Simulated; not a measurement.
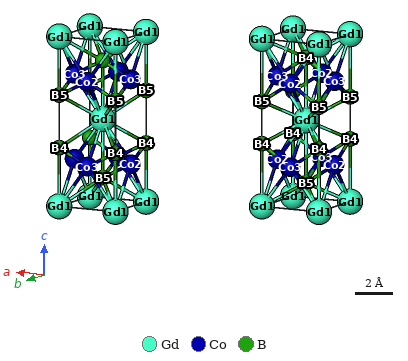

Two geometries of solid GdCo$_{2}$B$_{2}$ (built on the ThCr2Si2 type) (coarse preliminary run), drawn at one scale. One is the start of a relaxation, the other its converged end. A ball-and-stick model of the conventional cell (2 times the calculation's cell), seen from a free direction. Lengths and directions refer to the drawn axes.

All numbers below come from DFT PBE, scalar-relativistic, plane waves, PAW. Set-up: plane-wave cutoff 420 eV; k-point mesh 8 × 8 × 8; occupations gaussian; smearing width 0.05 eV; collinear spin; cell and atoms relaxed; force threshold 0.03 eV/Å; at most 60 steps.

Q: Which one is relaxed?

A: The left one is the relaxed one. The largest moves relative to the cell, 0.28 Å, are those of B4 and B5. B5 goes along +c. Co and Gd stay in place. The volume changes by −1.7 %, with a = b 3.608 → 3.554 Å (−1.5 %), c 9.449 → 9.577 Å (+1.4 %). Near-neighbour distances that change, for instance: Gd1–B4 3.534 → 3.304 Å, Co2–B4 2.151 → 1.996 Å, Gd1–B4 (another image) 2.815 → 2.919 Å, Gd1–Gd1 3.608 → 3.554 Å. The space group stays I4/mmm (No. 139). The energy falls by 0.570 eV per cell of the calculation in 5 accepted moves (6 points after the start). The largest force component goes from 1.5 to 0.005 eV/Å. The pressure goes from −11.54 to 0.15 GPa. At 1 point the geometry stayed and the basis and grid were re-selected for the new cell (energy shift of 0.7 meV per cell of the calculation at most each time). The run took 39 s on 4 threads of Arm Neoverse V2, with other jobs on the host, peak memory 0.58 GiB.
